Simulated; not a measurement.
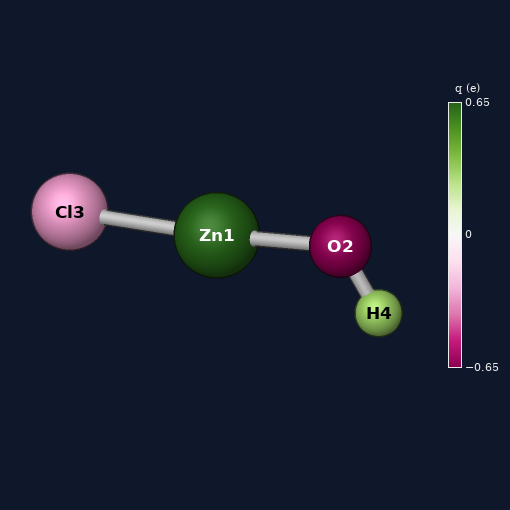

Atoms are coloured by their Mulliken charges. The computed structure is the end point of a PBE0-D4/def2-TZVP optimisation. Level of theory: RKS PBE0-D4/def2-TZVP.

Give the Mulliken charges atom by atom.

```csv
atom,value (e)
Zn1,0.65
O2,−0.65
Cl3,−0.32
H4,0.33
```

Mulliken values depend strongly on the basis set and can even reverse the polarity of a bond.

Timing: the PBE0-D4/def2-TZVP vibrational analysis behind this (4 atoms in its input) needed 16 s on 4 threads (processor not recorded). The program was a development build.
